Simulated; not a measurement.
BCl3H4OSi (SMILES Cl[BH2-][OH+][SiH](Cl)Cl)

```yaml
atoms:
  - { symbol: B, position_ang: [2.6148, -0.8883, -0.3399] }
  - { symbol: Cl, position_ang: [3.1658, -2.5921, 0.0642] }
  - { symbol: Cl, position_ang: [0.0709, -2.4851, -3.5824] }
  - { symbol: Cl, position_ang: [1.5772, 0.5052, -3.7573] }
  - { symbol: O, position_ang: [1.2640, -1.1207, -1.2454] }
  - { symbol: Si, position_ang: [1.6240, -1.3365, -2.9108] }
  - { symbol: H, position_ang: [2.2547, -0.2423, 0.6151] }
  - { symbol: H, position_ang: [3.3398, -0.3293, -1.1450] }
  - { symbol: H, position_ang: [0.6432, -1.7426, -0.8336] }
  - { symbol: H, position_ang: [2.9112, -2.0162, -3.0966] }
```

Geometry: PBE0-D4/def2-SVP.

Level of theory: isolated molecule in a Gaussian basis; Kohn-Sham density functional theory, functional PBE0.

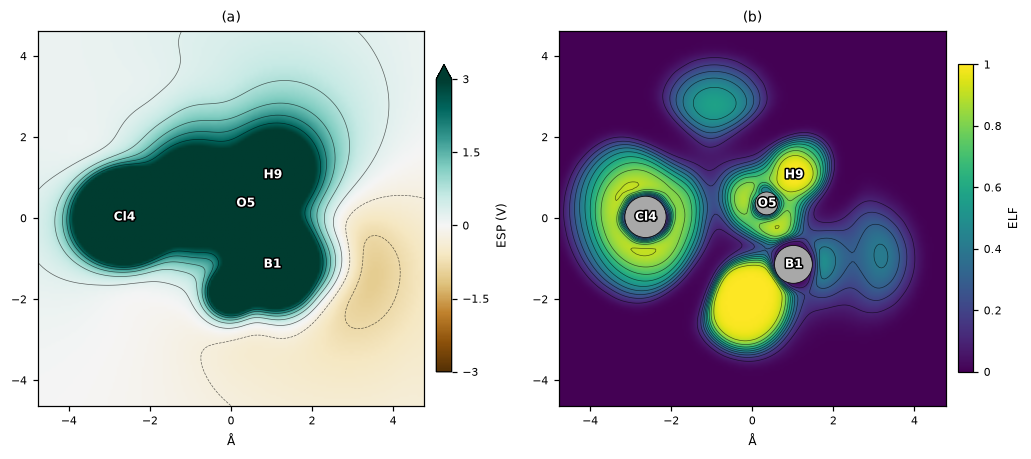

Figure 1. (a) electrostatic potential; (b) ELF on the plane of atoms B1, O5 and H9. Grey discs cover the atomic cores in the ELF map.

Q: Interpret the plot.

A: The section cuts through B, Cl, O and H sites. B–O (1.64 Å): the ELF peaks at about 0.90 between the atoms: a shared but strongly polarised pair. O–H (0.97 Å): the ELF climbs to about 1 towards the hydrogen, as it does in any bond to H: a covalent bond by its length. The ELF also peaks beside Cl4, away from the bonds: lone-pair regions. In this plane, outside the dense part of the molecule, the potential is most negative (−1.0 V) near Cl2, which lies off the plane.

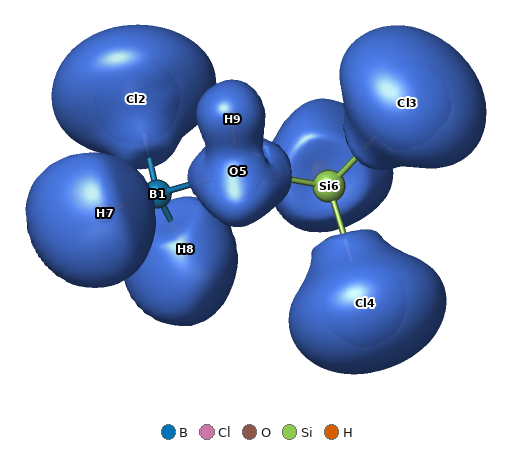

Figure 2. Isosurface of the electron localisation function at 0.75 (blue), seen at a tilt. Core shells and regions of very low density are left out.

Q: Describe the localisation domains.

A: The surface consists of three regions around hydrogen nuclei, three regions on Cl in which the atom's valence shell and bonds are merged and one joined region spread over several atoms (H, O), in which their bonds and any lone pairs are merged.


 Si–O (1.72 Å): the ELF peaks at about 0.90 between the atoms; a shared but strongly polarised pair.

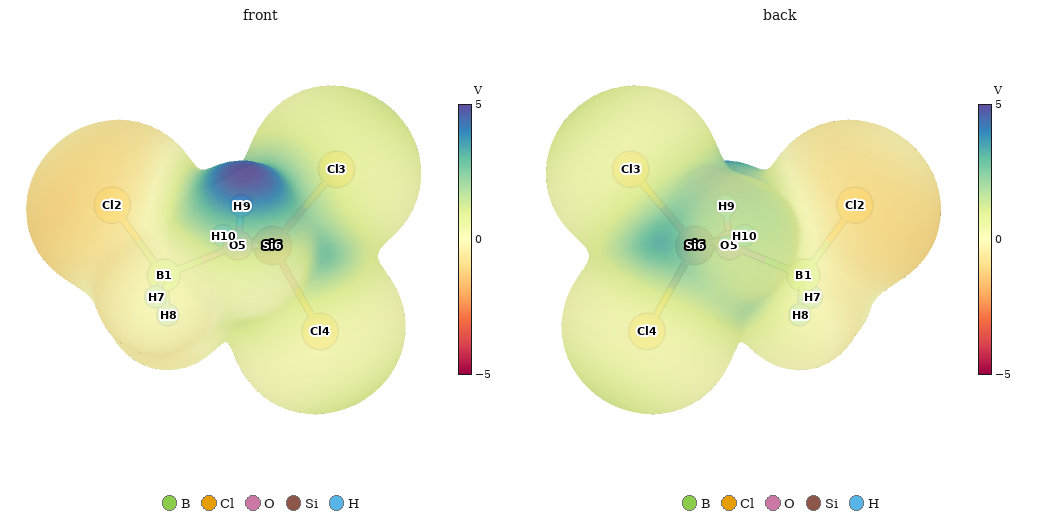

Figure 3. The molecular electrostatic potential painted on the density surface at 0.004 e/bohr³, seen from the front and from behind; red is negative and blue positive.

Q: Which sites attract a positive test charge, and which a negative one?

A: A positive charge is drawn to the negative regions and a negative charge to the positive ones. The most negative region (about −1.1 V) lies over Cl2, the most positive (about +4.8 V) over H9. Cl3 shows a σ-hole: about +1.2 V at the tip opposite its bond, against about +0.5 V on its flanks. Cl4 shows a σ-hole: about +1.1 V at the tip opposite its bond, against about +0.2 V on its flanks.

Cost: the run behind this (10 atoms in its input) took 14 s of wall time on 2 threads of Intel Xeon Platinum 8175M (Skylake/Cascade Lake). The command was `dft run input.yaml --threads 2 --pin off --max-ram 5220MiB --events-out events.jsonl --progress --plain --runs-dir runs`. The host was shared with other jobs. The program was a development build.
